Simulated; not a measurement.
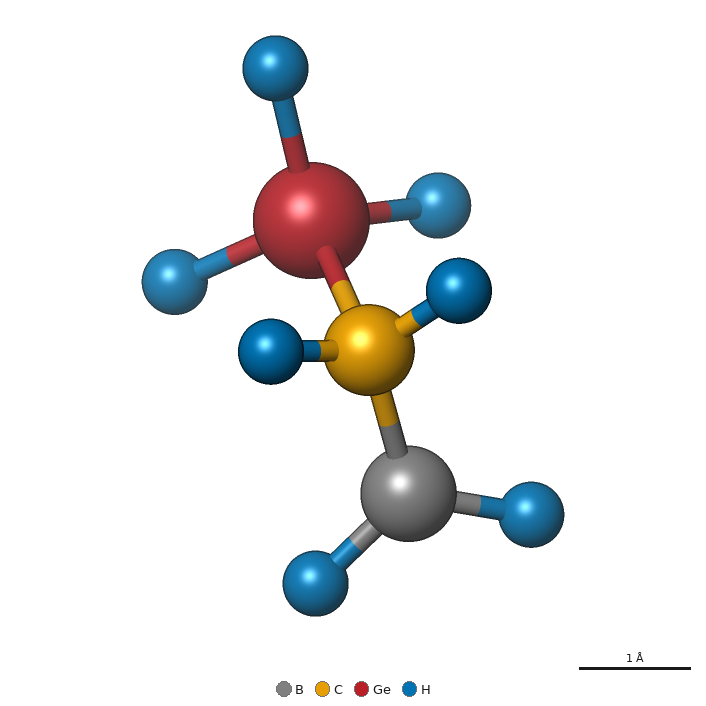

The structure as it stands in the input.

Input file:

```yaml
crystal:
  periodic: [false, false, false]
  atoms:
    - {symbol: B, position_ang: [-0.924239, 0.052751, -1.201551]}
    - {symbol: C, position_ang: [0.528976, 0.032253, -0.736664]}
    - {symbol: Ge, position_ang: [0.342754, -0.065913, 1.245956]}
    - {symbol: H, position_ang: [-1.520836, -0.970930, -1.383452]}
    - {symbol: H, position_ang: [-1.516828, 1.089408, -1.305211]}
    - {symbol: H, position_ang: [1.109597, 0.941420, -0.903626]}
    - {symbol: H, position_ang: [1.110950, -0.856891, -0.987083]}
    - {symbol: H, position_ang: [-0.346190, -1.374739, 1.659480]}
    - {symbol: H, position_ang: [-0.462760, 1.127825, 1.780463]}
    - {symbol: H, position_ang: [1.761577, -0.026286, 1.834590]}
basis:
  gaussian: {orbitals: def2-SVP}
hamiltonian: {xc: {name: revPBE}}
md: {timestep: 0.5 fs, n_steps: 20, ensemble: nve, temperature: 1000, initial_velocities: maxwell_boltzmann, seed: 438}
```

Command:

```sh
dft run in.yaml --threads 2 --pin off --events-out ev --progress --plain --max-ram 4352MiB
```

Result (its end):

```
mean field -58330.98127720 eV, -2143.6240237781 hartree, gradient 6.1e-6 eV, S^2 0.000000; 1 other end points of the search recorded, 0 dependent functions left out
the calculation of the forces begins
reference -58330.98132446 eV, -2143.6240255146 hartree; 25, 25 occupied and 70, 70 virtual orbitals, 1069 factors
md step    20: t =    10.00 fs  T =   473.1 K  F+E_penalty+E_count = -58330.98127720 eV  E_kin = 0.489238 eV  conserved = -58330.49203889 eV  (26 SCF iters)
Total energy: -58330.98132446 eV, -2143.6240255146 hartree
Atom 0 at    -0.972418     0.026215    -1.225381 Å, force     0.635484     2.853254     0.342327 eV/Å
Atom 1 at     0.577058    -0.015380    -0.805595 Å, force    -1.504396     1.479712     0.813183 eV/Å
Atom 2 at     0.347703    -0.057251     1.258214 Å, force    -0.410889    -0.306452     0.020108 eV/Å
Atom 3 at    -1.721058    -0.822636    -1.592279 Å, force    -0.038433    -0.843180    -0.049018 eV/Å
Atom 4 at    -1.592328     1.238361    -1.149568 Å, force     1.096174    -1.831407    -0.041806 eV/Å
Atom 5 at     1.107460     0.986470    -0.854926 Å, force    -0.235445    -0.795362    -0.444545 eV/Å
Atom 6 at     1.222234    -0.887192    -0.959619 Å, force     0.195313    -0.240764    -0.276682 eV/Å
Atom 7 at    -0.463967    -1.371619     1.426383 Å, force     0.383530    -0.305502     0.368357 eV/Å
Atom 8 at    -0.569126     0.934045     2.041008 Å, force     0.058029     0.315460    -0.442765 eV/Å
Atom 9 at     1.739476     0.080362     1.977837 Å, force    -0.179367    -0.325759    -0.289157 eV/Å
Dipole moment:     0.278645    -0.030087     0.078405 e Å
```

The run converged.

Time and hardware: the run behind this (10 atoms in its input) needed 25 s (wall time) on 2 threads of Arm Neoverse V2. The host was shared with other jobs. The program was a development build.
